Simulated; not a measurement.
AlC2: geometry relaxation (part 1 of 3)

- system: AlC2 (P1, 6 atoms in the cell)
- method: DFT PBE, scalar-relativistic, plane waves, PAW

The structure was made by swapping elements on the sites of another compound; it need not be a known phase. The run did not end well. It belongs to a series of runs on one base structure; here: cadmium chloride type (R-3m, No. 166); cell x2, atoms moved at random (sigma 0.15 Å) and cell strained at random (1.5 %), then relaxed without symmetry.

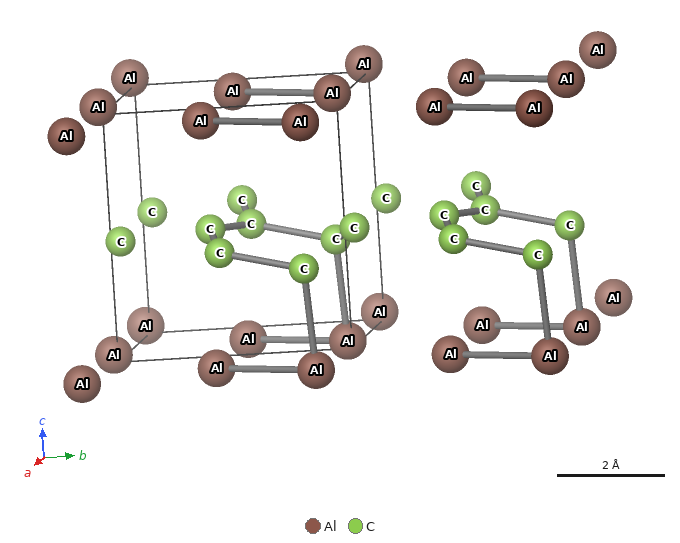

**Figure 1.** The input geometry (ball-and-stick view of the cell of the calculation, set on other vectors, repeated 2 × 2 × 1, seen slightly off an axis).

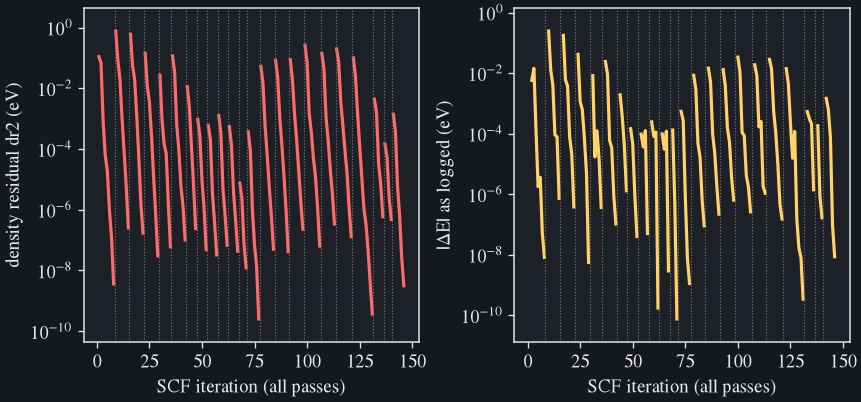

**Figure 2.** Convergence of the self-consistent field: density residual dr2 and size of the energy change against the SCF iteration. Dotted lines part the SCF passes that the log prints in full.

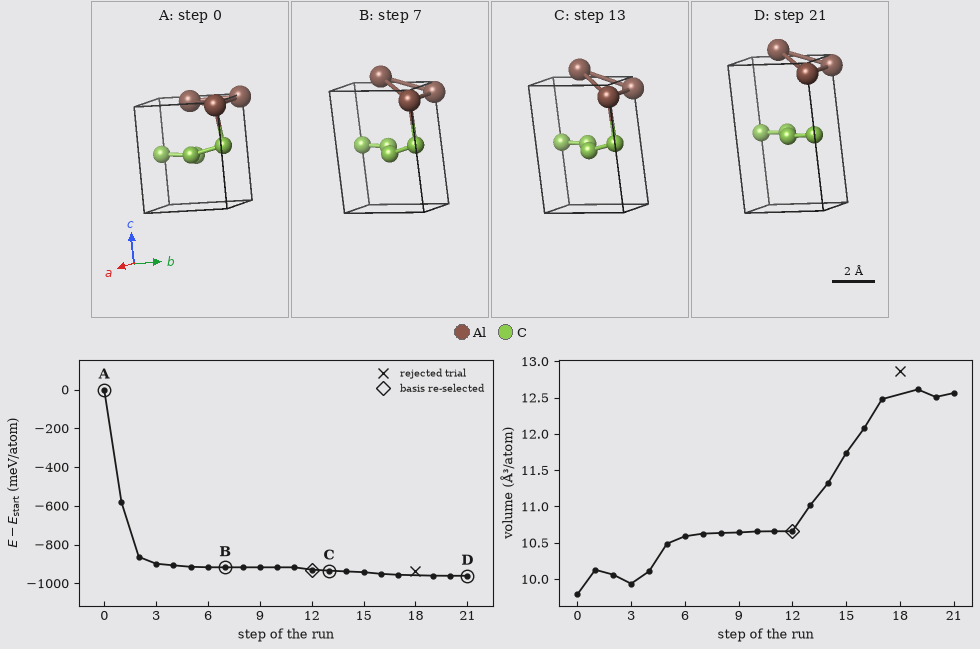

**Figure 3.** Frames of the relaxation (ball-and-stick view of the cell of the calculation, seen at an oblique angle) above the curves, on which the letters mark them (the first geometry is step 0 here and step 1 in the log).

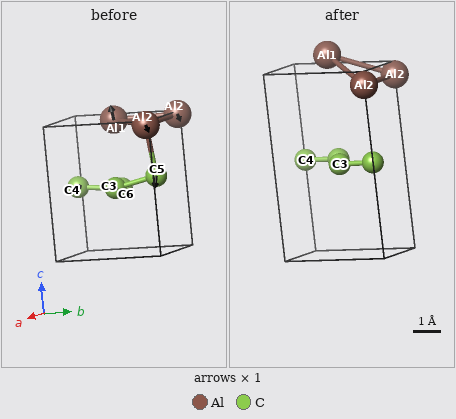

**Figure 4.** Before (left) and after (right) the relaxation, at one scale (ball-and-stick view of the cell of the calculation, seen at an oblique angle). The black arrows give the displacements (without the part carried along by the change of the cell), at true length. The run was cut off at its time limit before the relaxation converged, so the last structure is only a point on the way. The atom that moves furthest relative to the cell is Al1 (0.63 Å). Largest moves by element: Al 0.63 Å, C 0.54 Å. The volume changes by +28.3 %, with a 2.582 → 2.510 Å (−2.8 %), b 4.541 → 4.285 Å (−5.6 %), c 5.206 → 7.166 Å (+37.7 %), α 96.1° → 96.4°, β 104.5° → 100.1°. Distances before and after: Al2–C5 2.020 → 2.984 Å, C4–C5 1.833 → 1.441 Å, C4–C6 1.809 → 1.428 Å, Al1–C3 2.616 → 2.985 Å. Bonds break: Al2–C5 (2.02 → 2.98 Å). Among the angles that change: Al2–Al1–Al2 171.9° → 135.7°, Al2–Al1–Al2 168.6° → 135.7°, Al2–Al1–Al2 130.3° → 106.1°. The space group (tolerance 0.01 Å) goes from P1 (No. 1) to Cm (No. 8). The energy falls by 961 meV per atom in 20 geometry steps. Largest force component: 17 eV/Å at the start, 0.0085 eV/Å at the end. The pressure goes from 22.43 to 0.01 GPa. The line search rejected the trial step at point 18 (counted from 0) and went back. 1 further SCF at an unchanged geometry re-selected the plane-wave basis for the new cell. (Atoms are counted from 1 in the order of the input.)

The input and output of the run follow.

Input file
```yaml
crystal:
  lattice:
    - [-2.5823730564, -0.0010310914, 0.0031293551]
    - [0.0017859027, 4.5396698334, -0.0894351755]
    - [1.2969832496, -0.6555368862, -4.9986190579]
  atoms:
    - { symbol: Al, position: [0.422476597, 0.4967368857, -0.0135802584] }
    - { symbol: Al, position: [0.0101935362, -0.022638495, -0.0265069751] }
    - { symbol: C, position: [0.7854394189, 0.5635499781, 0.5061704912] }
    - { symbol: C, position: [0.3216333101, 0.0662547897, 0.4961294939] }
    - { symbol: C, position: [0.710043103, 0.9381178776, 0.5734355583] }
    - { symbol: C, position: [0.2502140349, 0.457978964, 0.4643516901] }
basis:
  ecutwfc: 420
kpoints:
  mp_grid: { grid: [10, 6, 10] }
hamiltonian:
  xc: pbe
scf:
  occupations: { method: gaussian, width: 0.1 }
output:
  forces: true
  stress: true
  eigenvalues: true
relax:
  adjacent_minimum: "off"
  f_tol: 0.015
  max_steps: 120
  cell: { stress_tol: 0.15 }
```

Command:
```bash
dft run input.yaml --threads 1 --pin off --max-ram 2560MiB --backend cpu --events-out ev --progress --plain --runs-dir out
```

Log
```
Engine: dft, aarch64-unknown-linux-gnu
Pseudopotentials: kind: paw
Pseudopotential: Al, paw, valence charge 3, recommended cutoff 420 eV (normal), Al.paw
Pseudopotential: C, paw, valence charge 4, recommended cutoff 420 eV (normal), C.paw
Functional definition: PBE
  parameter kappa = 0.804
  parameter beta = 0.06672455060314922
  exchange = pbe_x(kappa = kappa, mu = beta*pi^2/3)
  correlation = pbe_c(beta = beta)
Crystal: 6 atoms, lattice volume = 58.732 Å³
Basis set: ecut = 420 eV, 1161 PW (Γ), exchange–correlation on 36×64×72 points (8 copies of the dense FFT grid, shifted against one another)
Bands: 17, of which v1, the nominal top of the filled ones, is band 11 counted from 1 (10 counted from 0)
Symmetry: 1 space group operations
Space group: P1 (ITA 1), of the structure as read, at distance tolerance 3.9e-5 Å
k-points: 304 of 600 (time reversal used)
Non-local potential: Al, projectors of the file, l = 0: 2, l = 1: 2, l = 2: 1
Non-local potential: C, projectors of the file, l = 0: 2, l = 1: 2, l = 2: 1
PAW form: soft (Blöchl's): semilocal exchange-correlation on the pseudo side does not see the compensation charge
PAW one-centre angular grid: Al, 110 points (default); XC on 64 Gauss nodes
PAW one-centre angular grid: C, 110 points (default); XC on 64 Gauss nodes
Initial density: superposition of atomic densities (neutral atoms: chi_scale 0, normalization atom), corrected by the library's trained network
Initial wavefunctions: pseudopotential atomic-orbital guess
Functional: x = pbe(κ = 0.804, μ = 0.2195149727645171), c = pbe(β = 0.06672455060314922)
SCF iter   1: F=—  HF=-2071.237443 eV  |F-HF|=—  |Δ(HF+E_count)|=         —  Δρ=9.49e-3  dr2=1.10e-1  ethr=1.77e-3  ⟨swp⟩=6.3  Hψ=30068  notcnv=0
preconditioner: auto → none  [metal: Δε(μ)=0.007 eV  Ē_g=11.550 eV  σ=0.100 eV  W_gap=0.04  n_scr=8 (ndim 8)  ℏωp=22.7 eV  f_vac=0.000  D(μ)=1.14/eV (n_scr^D=6)  sad-step TF]
SCF iter   2: F=—  HF=-2071.231632 eV  |F-HF|=—  |Δ(HF+E_count)|=   5.81e-3  Δρ=6.73e-3  dr2=6.82e-2  ethr=5.02e-4  ⟨swp⟩=1.0  Hψ=7600  notcnv=0
SCF iter   3: F=—  HF=-2071.217241 eV  |F-HF|=—  |Δ(HF+E_count)|=   1.44e-2  Δρ=1.31e-3  dr2=8.25e-4  ethr=3.10e-4  ⟨swp⟩=2.7  Hψ=7730  notcnv=0
SCF iter   4: F=—  HF=-2071.217116 eV  |F-HF|=—  |Δ(HF+E_count)|=   1.26e-4  Δρ=3.37e-4  dr2=6.25e-5  ethr=3.75e-6  ⟨swp⟩=2.1  Hψ=8001  notcnv=0  defer=11
SCF iter   5: F=—  HF=-2071.217118 eV  |F-HF|=—  |Δ(HF+E_count)|=   1.79e-6  Δρ=1.08e-4  dr2=1.91e-5  ethr=2.84e-7  ⟨swp⟩=2.1  Hψ=7595  notcnv=0  defer=296
SCF iter   6: F=—  HF=-2071.217114 eV  |F-HF|=—  |Δ(HF+E_count)|=   3.62e-6  Δρ=3.37e-5  dr2=9.83e-7  ethr=8.67e-8  ⟨swp⟩=2.0  Hψ=7064  notcnv=0  defer=304
SCF iter   7: F=—  HF=-2071.217114 eV  |F-HF|=—  |Δ(HF+E_count)|=   5.24e-8  Δρ=1.06e-5  dr2=1.20e-7  ethr=4.55e-10  ⟨swp⟩=8.9  Hψ=28509  notcnv=0
SCF iter   8: F=-2071.217114 eV  HF=-2071.217114 eV  |F-HF|=4.04e-9  |Δ(HF+E_count)|=   8.16e-9  Δρ=3.87e-6  dr2=3.62e-9  ethr=4.55e-10  ⟨swp⟩=4.3  Hψ=15758  notcnv=0
SCF 1 converged in 8 iterations: F = -2071.217114 eV  dr2 = 3.62e-9
  greatest PAW one-centre occupation: 0.696 electrons in one spin orbital (limit 2), on the C atom at site 4 (counted from 0), in its partial waves of l = 0
relax step   1: F+E_penalty+E_count = -2071.21711394 eV  Δ(F+E_penalty+E_count) = +0.000e0 eV  max|allowed force component| = 1.702e1 eV/Å  Δτ_max = 0.0000 Å  P = +22.428 GPa  Ω = 58.732 Å³  (8 SCF iters, dr2 threshold 1.00e-7 eV, accepted)
Crystal: 6 atoms, lattice volume = 60.769 Å³
Basis set: ecut = 420 eV, 1193 PW (Γ), exchange–correlation on 36×64×72 points (8 copies of the dense FFT grid, shifted against one another)
Initial density: handed on by an earlier stage of this run
Initial wavefunctions: those handed on with the density
SCF iter   1: F=—  HF=-2074.970791 eV  |F-HF|=—  |Δ(HF+E_count)|=         —  Δρ=4.06e-2  dr2=7.66e-1  ethr=3.10e-3  ⟨swp⟩=7.5  Hψ=33005  notcnv=0  defer=2
preconditioner: auto → none  [metal: Δε(μ)=0.004 eV  Ē_g=11.557 eV  σ=0.100 eV  W_gap=0.02  n_scr=8 (ndim 8)  ℏωp=22.3 eV  f_vac=0.000  D(μ)=1.31/eV (n_scr^D=8)]
SCF iter   2: F=—  HF=-2074.724583 eV  |F-HF|=—  |Δ(HF+E_count)|=   2.46e-1  Δρ=1.48e-2  dr2=8.50e-2  ethr=3.10e-3  ⟨swp⟩=2.5  Hψ=11415  notcnv=0  defer=388
SCF iter   3: F=—  HF=-2074.711851 eV  |F-HF|=—  |Δ(HF+E_count)|=   1.27e-2  Δρ=4.41e-3  dr2=1.96e-2  ethr=3.87e-4  ⟨swp⟩=2.1  Hψ=9075  notcnv=0  defer=391
SCF iter   4: F=—  HF=-2074.707794 eV  |F-HF|=—  |Δ(HF+E_count)|=   4.06e-3  Δρ=1.68e-3  dr2=1.03e-3  ethr=8.92e-5  ⟨swp⟩=2.1  Hψ=6894  notcnv=0  defer=391
SCF iter   5: F=—  HF=-2074.707885 eV  |F-HF|=—  |Δ(HF+E_count)|=   9.11e-5  Δρ=4.64e-4  dr2=7.73e-5  ethr=4.68e-6  ⟨swp⟩=2.4  Hψ=7392  notcnv=0  defer=391
SCF iter   6: F=—  HF=-2074.707964 eV  |F-HF|=—  |Δ(HF+E_count)|=   7.87e-5  Δρ=1.08e-4  dr2=5.66e-6  ethr=3.51e-7  ⟨swp⟩=2.5  Hψ=7866  notcnv=0  defer=391
SCF iter   7: F=-2074.707965 eV  HF=-2074.707965 eV  |F-HF|=1.34e-7  |Δ(HF+E_count)|=   7.32e-7  Δρ=3.27e-5  dr2=2.52e-7  ethr=2.73e-9  ⟨swp⟩=9.8  Hψ=30693  notcnv=0
SCF 2 converged in 7 iterations: F = -2074.707965 eV  dr2 = 2.52e-7
[... from here on the iterations of each SCF are left out, up to the last one ...]
relax step   2: F+E_penalty+E_count = -2074.70796473 eV  Δ(F+E_penalty+E_count) = -3.491e0 eV  max|allowed force component| = 7.555e0 eV/Å  Δτ_max = 0.1838 Å  P = -2.545 GPa  Ω = 60.769 Å³  energy of the carried Pulay correction = -5.075e-3 eV  (7 SCF iters, dr2 threshold 6.00e-7 eV, accepted)
Crystal: 6 atoms, lattice volume = 60.368 Å³
Basis set: ecut = 420 eV, 1191 PW (Γ), exchange–correlation on 36×64×72 points (8 copies of the dense FFT grid, shifted against one another)
preconditioner: auto → none  [metal: Δε(μ)=0.006 eV  Ē_g=12.137 eV  σ=0.100 eV  W_gap=0.03  n_scr=8 (ndim 8)  ℏωp=22.4 eV  f_vac=0.000  D(μ)=1.48/eV (n_scr^D=8)]
SCF 3 converged in 7 iterations: F = -2076.396556 eV  dr2 = 1.68e-7
relax step   3: F+E_penalty+E_count = -2076.39655639 eV  Δ(F+E_penalty+E_count) = -1.689e0 eV  max|allowed force component| = 2.222e0 eV/Å  Δτ_max = 0.1940 Å  P = -1.137 GPa  Ω = 60.368 Å³  energy of the carried Pulay correction = -4.090e-3 eV  (7 SCF iters, dr2 threshold 6.00e-7 eV, accepted)
Crystal: 6 atoms, lattice volume = 59.620 Å³
Basis set: ecut = 420 eV, 1175 PW (Γ), exchange–correlation on 36×64×72 points (8 copies of the dense FFT grid, shifted against one another)
preconditioner: auto → none  [metal: Δε(μ)=0.002 eV  Ē_g=12.379 eV  σ=0.100 eV  W_gap=0.01  n_scr=8 (ndim 8)  ℏωp=22.6 eV  f_vac=0.000  D(μ)=1.27/eV (n_scr^D=6)]
SCF 4 converged in 7 iterations: F = -2076.608218 eV  dr2 = 3.02e-8
relax step   4: F+E_penalty+E_count = -2076.60821768 eV  Δ(F+E_penalty+E_count) = -2.117e-1 eV  max|allowed force component| = 5.566e-1 eV/Å  Δτ_max = 0.1135 Å  P = +2.307 GPa  Ω = 59.620 Å³  energy of the carried Pulay correction = -2.233e-3 eV  (7 SCF iters, dr2 threshold 6.00e-7 eV, accepted)
Crystal: 6 atoms, lattice volume = 60.640 Å³
Basis set: ecut = 420 eV, 1201 PW (Γ), exchange–correlation on 36×64×72 points (8 copies of the dense FFT grid, shifted against one another)
preconditioner: auto → none  [metal: Δε(μ)=0.011 eV  Ē_g=12.289 eV  σ=0.100 eV  W_gap=0.06  n_scr=8 (ndim 8)  ℏωp=22.4 eV  f_vac=0.000  D(μ)=1.22/eV (n_scr^D=6)]
SCF 5 converged in 6 iterations: F = -2076.658602 eV  dr2 = 5.99e-8
relax step   5: F+E_penalty+E_count = -2076.65860226 eV  Δ(F+E_penalty+E_count) = -5.038e-2 eV  max|allowed force component| = 3.905e-1 eV/Å  Δτ_max = 0.0603 Å  P = +1.743 GPa  Ω = 60.640 Å³  energy of the carried Pulay correction = -4.759e-3 eV  (6 SCF iters, dr2 threshold 6.00e-7 eV, accepted)
Crystal: 6 atoms, lattice volume = 62.924 Å³
Basis set: ecut = 420 eV, 1249 PW (Γ), exchange–correlation on 36×64×72 points (8 copies of the dense FFT grid, shifted against one another)
preconditioner: auto → Kerker (q_TF=auto, 2.290 Å⁻¹)  [metal: Δε(μ)=0.008 eV  Ē_g=12.165 eV  σ=0.100 eV  W_gap=0.04  n_scr=10 (ndim 8)  ℏωp=22.0 eV  f_vac=0.000  D(μ)=1.35/eV (n_scr^D=8)]
SCF 6 converged in 7 iterations: F = -2076.704074 eV  dr2 = 1.01e-7
relax step   6: F+E_penalty+E_count = -2076.70407423 eV  Δ(F+E_penalty+E_count) = -4.547e-2 eV  max|allowed force component| = 5.180e-1 eV/Å  Δτ_max = 0.0943 Å  P = +0.492 GPa  Ω = 62.924 Å³  energy of the carried Pulay correction = -1.026e-2 eV  (7 SCF iters, dr2 threshold 6.00e-7 eV, accepted)
Crystal: 6 atoms, lattice volume = 63.538 Å³
Basis set: ecut = 420 eV, 1257 PW (Γ), exchange–correlation on 36×64×72 points (8 copies of the dense FFT grid, shifted against one another)
preconditioner: auto → Kerker (q_TF=auto, 2.286 Å⁻¹)  [metal: Δε(μ)=0.017 eV  Ē_g=12.073 eV  σ=0.100 eV  W_gap=0.09  n_scr=10 (ndim 8)  ℏωp=21.8 eV  f_vac=0.000  D(μ)=1.50/eV (n_scr^D=8)]
SCF 7 converged in 5 iterations: F = -2076.718639 eV  dr2 = 2.40e-7
```

Cost: the PBE cell relaxation behind this (6 atoms in its input) was stopped at its time limit after 16 min of wall time on one thread of Arm Neoverse V1, with a peak memory of 0.71 GiB. The host was shared, so the time is rough. The program was a development build.
